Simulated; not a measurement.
# Single-point calculation, with input and output: LuNi₂Si₂

LuNi₂Si₂ (I4/mmm, 5 atoms in the cell), computed with DFT PBE, scalar-relativistic, plane waves, PAW, spin-polarised.

It belongs to a series of runs on one base structure; here: the base's level on the hybrids' mesh. Figures and captions count atoms from 1; the log counts them from 0 in places.

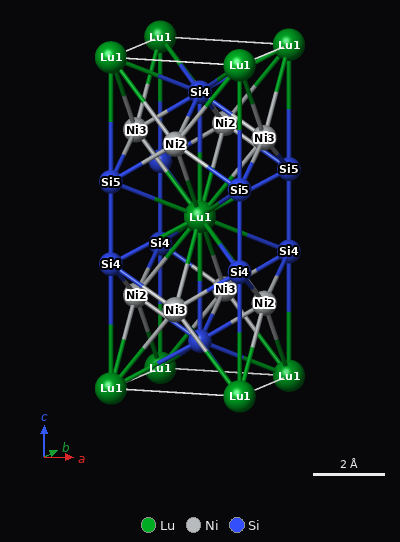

*The structure as given in the input (ball-and-stick view of the cell 2 times as large as that of the calculation, set on its symmetry axes, seen slightly off an axis; atoms are numbered from 1 in the order of the input). An atom can appear more than once, as a periodic image.*

**Input file**
```yaml
crystal:
  lattice:
    - [-1.9514498766, 1.9514498766, 4.7525947072]
    - [1.9514498766, -1.9514498766, 4.7525947072]
    - [1.9514498766, 1.9514498766, -4.7525947072]
  atoms:
    - { symbol: Lu, position: [0.0, 0.0, 0.0] }
    - { symbol: Ni, position: [0.75, 0.25, 0.5], spin: 0.05 }
    - { symbol: Ni, position: [0.25, 0.75, 0.5], spin: -0.05 }
    - { symbol: Si, position: [0.3755432545, 0.3755432545, 0.0] }
    - { symbol: Si, position: [0.6244567455, 0.6244567455, 0.0] }
basis:
  ecutwfc: 420
  ecutrho_ratio: 4
kpoints:
  mp_grid: { grid: [6, 6, 6] }
hamiltonian:
  xc: pbe
scf:
  occupations: { method: gaussian, width: 0.05 }
  lower_state_search: "off"
output:
  forces: true
  stress: true
  eigenvalues: true
  populations: true
  hubbard: { sites: [{ species: Lu, l: f }] }
  write_density: true
  write_potential: true
  elf: true
  volumetric_format: npy
magnetization:
  spin_polarized: true
checkpoint:
  read: start.run
  write: ck
  compress: false
  write_wavefunctions: false
  write_every: 100000
```

Hardware: 8 threads of Arm Neoverse V2, 24 GiB of memory available, shared host.

Launch command:
```bash
dft run input.yaml --threads 8 --pin off --max-ram 12288MiB --backend cpu --events-out ev --progress --plain --runs-dir out
```

**The program's output**
```
Warning: checkpoint.read: basis.fft_grid_basis: the saved state records [[1, 0, 1], [0, 1, 1], [0, 0, 1]]; without it this run's FFT boxes would lie on [[1, 0, 0], [0, 1, 0], [0, 0, 1]]; this run lays them on the saved basis, on which the saved density and orbitals are stored
Lu: projections on atomic orbitals take those of the free atom [Kr 4d10] 4f14 5s2 5p6 5d1 6s2, of charge +0.00 (hamiltonian.pseudopotentials.projection_atoms); the dataset's partial waves leave at most 5.1e-5 of an orbital's norm unspanned inside its sphere
Engine: dft, aarch64-unknown-linux-gnu
Pseudopotentials: kind: paw
Pseudopotential: Lu, paw, valence charge 25, recommended cutoff 420 eV (normal), Lu.paw
Pseudopotential: Ni, paw, valence charge 18, recommended cutoff 420 eV (normal), Ni.paw
Pseudopotential: Si, paw, valence charge 4, recommended cutoff 420 eV (normal), Si.paw
Functional definition: PBE
  parameter kappa = 0.804
  parameter beta = 0.06672455060314922
  exchange = pbe_x(kappa = kappa, mu = beta*pi^2/3)
  correlation = pbe_c(beta = beta)
Crystal: 5 atoms, lattice volume = 72.395 Å³
Basis set: ecut = 420 eV, 1403 PW (Γ), FFT grids on a1+a3, a2+a3, a3, exchange–correlation on 54×54×80 points (8 copies of the dense FFT grid, shifted against one another)
Bands: 42, of which v1, the nominal top of the filled ones, is band 35 counted from 1 (34 counted from 0)
Symmetry: 8 space group operations
Space group: I-4m2 (ITA 119), of the structure as read, at distance tolerance 4.2e-5 Å
Magnetic group: BNS 139.538 (UNI 1198), of the structure as read, at distance tolerance 4.2e-5 Å
k-points: 30 of 216 (time reversal used)
Non-local potential: Lu, projectors of the file, l = 0: 3, l = 1: 2, l = 2: 2, l = 3: 3
Non-local potential: Ni, projectors of the file, l = 0: 3, l = 1: 2, l = 2: 3, l = 3: 1
Non-local potential: Si, projectors of the file, l = 0: 2, l = 1: 2, l = 2: 2
PAW form: soft (Blöchl's): semilocal exchange-correlation on the pseudo side does not see the compensation charge
PAW one-centre angular grid: Lu, 590 points (default); XC on 64 Gauss nodes
PAW one-centre angular grid: Ni, 590 points (default); XC on 64 Gauss nodes
PAW one-centre angular grid: Si, 110 points (default); XC on 64 Gauss nodes
Initial density: read from a saved state, or passed on in memory by an earlier SCF of this step, an earlier step, the calling program or the single point that the run made first
Stability of the state it starts from, as read at its close in the collinear treatment: not read negative (Ritz values of 1 − χ₀K, real part plus size of imaginary part, from 0.80 to 1.2, by its mixing steps under the symmetry group of the SCF that read it); its run was given moments
Starting moments: Σ|m| = 0.1 μB on 2 of 5 sites; this step starts from the density that it was given
Initial wavefunctions: pseudopotential atomic-orbital guess
Functional: x = pbe(κ = 0.804, μ = 0.2195149727645171), c = pbe(β = 0.06672455060314922)
iter 1 solved again at ethr=7.68e-6 eV; its pass at ethr=3.10e-3 eV (dr2=5.30e-3 eV) is discarded
SCF iter   1: F=—  HF=-27687.593405 eV  |F-HF|=—  |Δ(HF+E_count)|=         —  Δρ=1.38e-3 (↑1.38e-3 ↓1.38e-3)  dr2=4.78e-3  dr2_m=1.41e-12  M=0.000 μB ∫|m|=0.000 μB  β_m=0.30  ethr=7.68e-6  ⟨swp⟩=3.0  Hψ=18588  notcnv=0
preconditioner: auto → Kerker (q_TF=auto, 2.707 Å⁻¹)  [metal: Δε(μ)=0.033 eV  Ē_g=10.035 eV  σ=0.050 eV  W_gap=0.34  n_scr=32 (ndim 8)  ℏωp=31.2 eV  f_vac=0.000  D(μ)=4.51/eV (n_scr^D=36)]
spin=Collinear: Kerker preconditioning applied to the charge; magnetization (m = ρ↑ − ρ↓) channel mixes plain (no charge-response kernel on spin).
SCF iter   2: F=—  HF=-27687.593078 eV  |F-HF|=—  |Δ(HF+E_count)|=   3.27e-4  Δρ=7.35e-4 (↑7.35e-4 ↓7.35e-4)  dr2=7.84e-4  dr2_m=2.06e-11  M=-0.000 μB ∫|m|=0.000 μB  β_m=0.27  ethr=6.93e-6  ⟨swp⟩=2.0  Hψ=3250  notcnv=0
SCF iter   3: F=—  HF=-27687.592958 eV  |F-HF|=—  |Δ(HF+E_count)|=   1.21e-4  Δρ=4.04e-4 (↑4.04e-4 ↓4.04e-4)  dr2=4.95e-4  dr2_m=1.41e-12  M=-0.000 μB ∫|m|=0.000 μB  β_m=0.43  ethr=1.14e-6  ⟨swp⟩=2.0  Hψ=4089  notcnv=0
SCF iter   4: F=—  HF=-27687.592854 eV  |F-HF|=—  |Δ(HF+E_count)|=   1.04e-4  Δρ=1.44e-4 (↑1.44e-4 ↓1.44e-4)  dr2=1.04e-4  dr2_m=2.98e-12  M=-0.000 μB ∫|m|=0.000 μB  β_m=0.55  ethr=7.17e-7  ⟨swp⟩=1.3  Hψ=2675  notcnv=0
SCF iter   5: F=—  HF=-27687.592840 eV  |F-HF|=—  |Δ(HF+E_count)|=   1.42e-5  Δρ=4.94e-5 (↑4.94e-5 ↓4.93e-5)  dr2=7.88e-6  dr2_m=7.47e-12  M=0.000 μB ∫|m|=0.000 μB  β_m=0.44  ethr=1.50e-7  ⟨swp⟩=2.0  Hψ=3972  notcnv=0
SCF iter   6: F=—  HF=-27687.592831 eV  |F-HF|=—  |Δ(HF+E_count)|=   8.72e-6  Δρ=2.59e-5 (↑2.59e-5 ↓2.59e-5)  dr2=2.21e-6  dr2_m=4.45e-12  M=0.000 μB ∫|m|=0.000 μB  β_m=0.65  ethr=1.14e-8  ⟨swp⟩=2.8  Hψ=4786  notcnv=0
SCF iter   7: F=—  HF=-27687.592830 eV  |F-HF|=—  |Δ(HF+E_count)|=   3.83e-7  Δρ=1.33e-5 (↑1.33e-5 ↓1.33e-5)  dr2=5.02e-7  dr2_m=1.97e-12  M=0.000 μB ∫|m|=0.000 μB  β_m=0.78  ethr=3.20e-9  ⟨swp⟩=2.2  Hψ=4138  notcnv=0
SCF iter   8: F=—  HF=-27687.592831 eV  |F-HF|=—  |Δ(HF+E_count)|=   3.36e-7  Δρ=4.82e-5 (↑4.82e-5 ↓4.82e-5)  dr2=5.01e-6  dr2_m=7.73e-13  M=0.000 μB ∫|m|=0.000 μB  β_m=0.51  ethr=7.27e-10  ⟨swp⟩=2.0  Hψ=4551  notcnv=0  recentre
SCF iter   9: F=—  HF=-27687.592830 eV  |F-HF|=—  |Δ(HF+E_count)|=   3.62e-7  Δρ=9.78e-6 (↑9.74e-6 ↓9.78e-6)  dr2=2.10e-7  dr2_m=5.26e-13  M=0.000 μB ∫|m|=0.000 μB  β_m=0.72  ethr=7.27e-10  ⟨swp⟩=2.1  Hψ=4618  notcnv=0
SCF iter  10: F=-27687.592830 eV  HF=-27687.592830 eV  |F-HF|=2.06e-8  |Δ(HF+E_count)|=   1.67e-8  Δρ=3.66e-6 (↑3.66e-6 ↓3.63e-6)  dr2=2.40e-8  dr2_m=2.93e-13  M=0.000 μB ∫|m|=0.000 μB  ethr=1.45e-10  ⟨swp⟩=11.8  Hψ=22752  notcnv=0
WARN: the starting moments were not kept: the SCF closed with an absolute magnetisation of 1.1e-6 μB, where they sum to 0.1 μB in size (2 sites). That is at most 0.1 of that sum. Measured as dr2_m measures the in/out step, that magnetisation stands 9.4e-13 eV from none, at or under the dr2_threshold of 1.0e-7 eV: it is no larger than a step whose dr2_m would equal this threshold. The system may hold no moment; this SCF shows only that its start led to no more than that. This SCF took its magnetisation from a saved state (the deck's checkpoint.read, a session's seed or a resume), or from the single point or search that the run made first, and not from the starting moments. Where the run's atoms have moved since that state, how it is taken is a key of its own (checkpoint.density_extrapolation: follow_atoms, where typed, takes the whole of its magnetisation to them with its atoms, but for some exceptions; the density_extrapolation keyword of a session's seed is the same key). To be rid of a resumed run's state, run its deck in a fresh run directory. To be rid of the state of a single point that the run made first, give starting moments in the input or, where a deck that gives them still makes one, type scf.lower_state_search: off. To try another start, run it without that state.
SCF 1 converged in 10 iterations: F = -27687.592830 eV  dr2 = 2.40e-8
  greatest PAW one-centre occupation: 1.000 electrons in one spin orbital (limit 2), on the Ni atom at site 2 (counted from 0), in its partial waves of l = 1
```

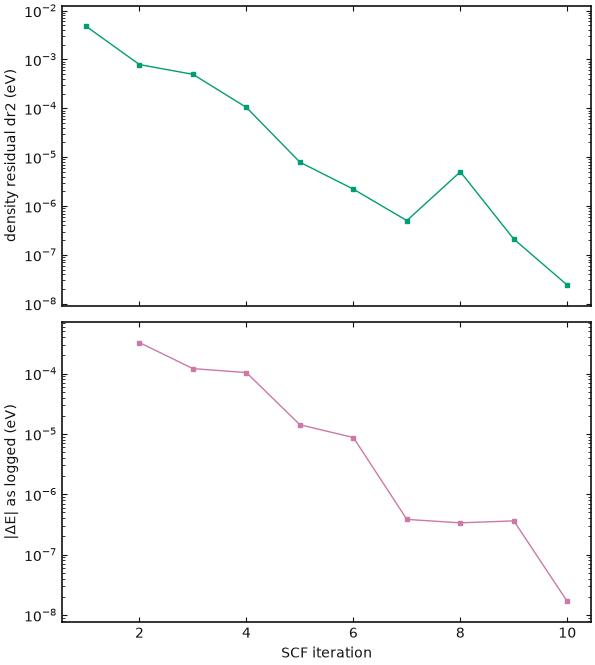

*Convergence of the self-consistent field: density residual dr2 and size of the energy change against the SCF iteration.*

The residual comes down, with one marked jump up, by a factor of about 10, at step 8.

```
SCF converged after 10 iterations
Magnetization: 0.0000 μB (34.5000 up, 34.5000 down)
Absolute magnetization: 0.0000 μB (∫|ρ↑−ρ↓|, with the PAW one-centre terms)
Spin contamination: 0.0000 ħ² per cell (⟨S²⟩ above its minimum at these occupations)
Per-site moments (μB) at R_I (Å): [(6.427377775545703e-8, 1.2385834801048734), (3.916915173559877e-7, 0.9435482059819885), (3.98528398494001e-7, 0.9435482059819885), (3.3081999436482266e-8, 0.9435482059819885), (3.308199926070243e-8, 0.9435482059819885)]
Free energy (F): -27687.592830 eV
Harris-Foulkes:  -27687.592830 eV  (|F-HF|=2.06e-8)
Internal energy: -27687.586925 eV  (E = F + TS)
E sigma→0 (E₀):  -27687.589878 eV
Entropy (-TS):   -0.005906 eV (-1.181 meV/atom)
Fermi energy:    15.068550 eV
--- Per-component energies (eV) ---
  E_band       = -574.354178
  E_kinetic    = 1075.891289
  E_local      = -15346.753984  (includes V_loc(G=0)·N_el)
  E_nonlocal   = 1896.101634
  E_hartree    = 6541.674808
  E_xc         = -503.922800
  E_vxc        = -578.251687  (∫ρ·V_xc dr)
  E_paw        = -11659.898634  (= ΣΔE_a)
  E_vpaw       = -704.708430  (= ΣTr[D̂ρ^β])
  E_aug_tail   = 0.001167  (compensation charges beyond the density's cutoff)
  E_ewald      = -9690.680405
  E_smearing   = -0.005906  (= −TS)
  E_closure    = 0.000000  (closes the sum)
  Σ components = -27687.592830   (vs F -27687.592830, Δ=0.00e0)
--- Forces (eV/Å), atoms counted from 1 ---
  atom   1  Lu    -0.00000000    -0.00000000    -0.00000000
  atom   2  Ni    -0.00000000     0.00000000     0.00000000
  atom   3  Ni     0.00000000     0.00000000    -0.00000000
  atom   4  Si     0.00000000     0.00000000    -0.09222628
  atom   5  Si    -0.00000000     0.00000000     0.09222628
  max |Σ_I F_I| component: 1.39e-17 eV/Å
--- Stress (GPa, compression-positive) ---
        1.389077       0.000000       0.000000
        0.000000       1.389077       0.000000
        0.000000       0.000000       0.515524
  P = ⅓ Tr σ = 1.0979 GPa (10.979 kbar)
--- Band table (eV; the first three rows and the last of 60) ---
  k-point 0 ↑: bands = ["-88.2249", "-88.2196", "-48.6482", "-48.6415", "-48.6360", "-48.6360", "-48.6018", "-48.6018", "-40.6939", "-11.4007", "-11.3750", "-11.3750", "3.7153", "8.4460", "9.2182", "10.4663", "10.4663", "10.4806", "10.5051", "10.5051", "10.5148", "10.5577", "11.6638", "11.6638", "11.9889", "12.3145", "12.8452", "12.8452", "13.3147", "13.4578", "13.7107", "13.9157", "13.9157", "14.3331", "14.6411", "16.8962", "16.8962", "18.4088", "18.9845", "19.2081", "19.9405", "20.1702"]
  k-point 1 ↑: bands = ["-88.2242", "-88.2203", "-48.6473", "-48.6423", "-48.6369", "-48.6267", "-48.6113", "-48.6010", "-40.6929", "-11.3982", "-11.3962", "-11.3946", "4.2399", "8.3646", "9.5759", "10.4357", "10.4770", "10.4866", "10.4988", "10.5069", "10.5248", "10.5477", "11.0435", "11.6907", "11.8065", "12.1683", "12.2520", "13.2137", "13.2584", "13.3939", "13.4673", "13.5075", "13.7555", "14.2590", "14.7051", "15.2961", "18.1958", "18.9354", "19.2173", "20.0063", "20.6774", "21.3342"]
  k-point 2 ↑: bands = ["-88.2229", "-88.2216", "-48.6455", "-48.6439", "-48.6388", "-48.6303", "-48.6080", "-48.5995", "-40.6911", "-11.4384", "-11.4336", "-11.3876", "5.3888", "8.3124", "9.3899", "10.2559", "10.4874", "10.4987", "10.5080", "10.5096", "10.5360", "10.5544", "10.5738", "11.3057", "11.8153", "12.2155", "12.3732", "12.9049", "12.9257", "13.1723", "13.2644", "13.4333", "13.5683", "13.8349", "14.7624", "14.9606", "18.0224", "19.2805", "19.4739", "20.0629", "20.1192", "20.7718"]
  k-point 29 ↓: bands = ["-88.2249", "-88.2196", "-48.6482", "-48.6415", "-48.6360", "-48.6360", "-48.6018", "-48.6018", "-40.6937", "-11.4093", "-11.3750", "-11.3750", "5.1558", "5.4322", "10.3757", "10.4715", "10.4715", "10.4718", "10.5011", "10.5020", "10.5104", "10.5104", "11.6378", "11.6378", "12.0517", "12.3911", "12.4534", "12.5724", "12.5724", "13.7305", "14.2053", "14.2053", "14.3331", "15.1921", "15.6654", "18.2266", "18.2562", "18.2562", "18.5920", "19.4316", "19.6421", "20.4021"]
--- Löwdin populations: 5 sites ---
  site symbol       q [e]    m [muB]
     0     Lu     24.8481     0.0000
     1     Ni     17.4829     0.0000
     2     Ni     17.4829     0.0000
     3     Si      4.3278     0.0000
     4     Si      4.3278     0.0000
  spilling = 0.007687 (of n_electrons = 69.000000)
--- Occupation matrices: 1 shell (Löwdin-built; ε = 2.00e-2, provisional) ---
  Lu0 f_4F: site group D4h (4/mmm)
  Lu0 f_4F up     Tr n = 6.9938  λ = 0.999 0.999 0.999 0.999 0.999 1.000 1.000  [7× z3 0.14 Eu(0.57)]
  Lu0 f_4F dn     Tr n = 6.9938  λ = 0.999 0.999 0.999 0.999 0.999 1.000 1.000  [7× z3 0.14 Eu(0.57)]
  Tr n, λ and their labels are of the run-group-symmetrised matrices; stabiliser: 32 of 32 elements of G0×{1,Θ} (closed), max defect 5.2e-10 at τ = 4.2e-3
```

**File populations.tsv**
```
# site	symbol	l	j	q_up	q_dn
# orbitals = lowdin
# n_electrons = 69.000000
# spilling = 0.007687
# projection_atom_Lu: [Kr 4d10] 4f14 5s2 5p6 5d1 6s2
0	Lu	0_5S	-	0.992324	0.992324
0	Lu	0_6S	-	0.245696	0.245696
0	Lu	1_5P	-	2.995361	2.995361
0	Lu	2_5D	-	1.196885	1.196885
0	Lu	3_4F	-	6.993771	6.993771
1	Ni	0_3S	-	0.992984	0.992984
1	Ni	0_4S	-	0.278680	0.278680
1	Ni	1_3P	-	2.996697	2.996697
1	Ni	2_3D	-	4.473109	4.473109
2	Ni	0_3S	-	0.992984	0.992984
2	Ni	0_4S	-	0.278680	0.278680
2	Ni	1_3P	-	2.996697	2.996697
2	Ni	2_3D	-	4.473094	4.473094
3	Si	0_3S	-	0.622246	0.622246
3	Si	1_3P	-	1.541670	1.541670
4	Si	0_3S	-	0.622246	0.622246
4	Si	1_3P	-	1.541670	1.541670
```

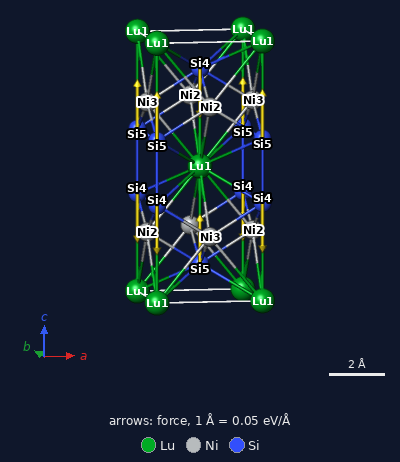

*Forces on the atoms as yellow arrows (ball-and-stick view of the cell 2 times as large as that of the calculation, set on its symmetry axes, seen slightly off an axis; atoms are numbered from 1 in the order of the input).*

The largest act on Si4, Si5 (0.09 eV/Å). The geometry is not a stationary point of this energy.

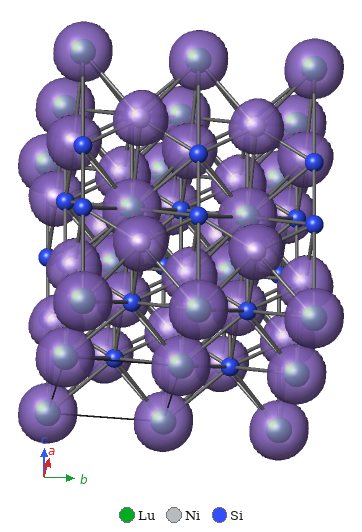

*Isosurface of the valence charge density (pseudo) at 0.6 e/Å³ (purple), seen at an oblique angle. Sticks mark near contacts. The outline is the cell set on symmetry axes.*

At this value the density breaks into separate islands; it holds about 75 % of the electrons treated as valence (semicore included). It is pinched off along the Si–Ni (2.29 Å), Si–Si (2.37 Å), Lu–Si (3.00 Å) and Lu–Ni (3.07 Å) contacts. On the grid the lowest density along these lines, outside the cores, is 0.46 e/Å³ (Si–Ni, 2.29 Å), 0.48 e/Å³ (Si–Si, 2.37 Å), 0.19 e/Å³ (Lu–Si, 3.00 Å) and 0.16 e/Å³ (Lu–Ni, 3.07 Å). The fields are those of the smooth PAW valence density.

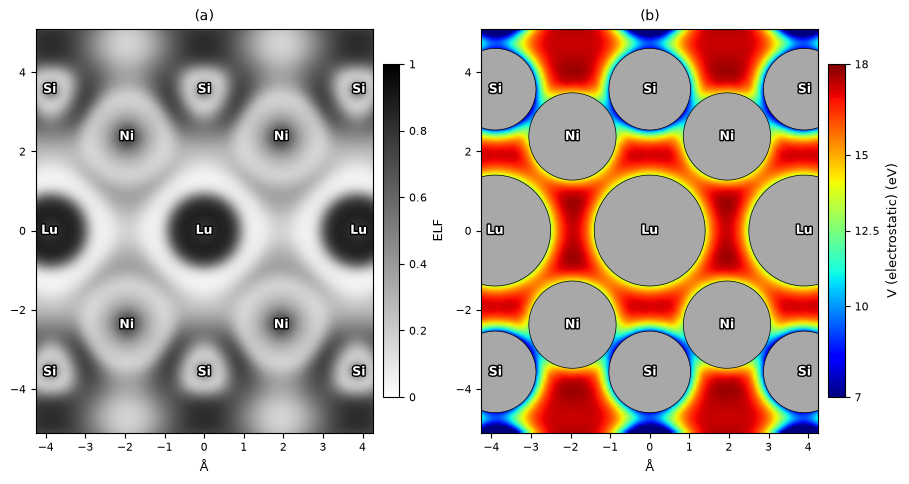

*(a) ELF; (b) electrostatic potential energy of an electron on the (010) plane of the conventional cell. Grey discs, where drawn, cover atomic cores.*

Si–Ni (2.29 Å): the ELF is about 0.45 at the midpoint. Lu–Ni (3.07 Å): the ELF is about 0.20 at the midpoint; no shared electron pair. The strong features right at Lu and Ni lie inside the PAW spheres (semicore, d or f shells) and say nothing about bonding. Outside the cores the potential energy rises away from the atoms and is highest about 1.7 Å from the nearest atoms; outside the discs it spans about 10 eV, and its zero is arbitrary.

**Summary**

- outcome: converged
- space group (tolerance 0.01 Å): I4/mmm (139)
- electrons treated: 69
- free energy: −27687.5928 eV
- Fermi energy: 15.069 eV
- gap on the k-point mesh: none (metallic)
- net moment of the cell: 0.00 μB
- integrated absolute moment: 0.00 μB
- pressure: 1.10 GPa
- largest force (length of the vector): 0.092 eV/Å
- wall time: 4.5 s (CPU time 29 s)
- peak memory: 0.55 GiB

The program warns: some starting moments were not kept.
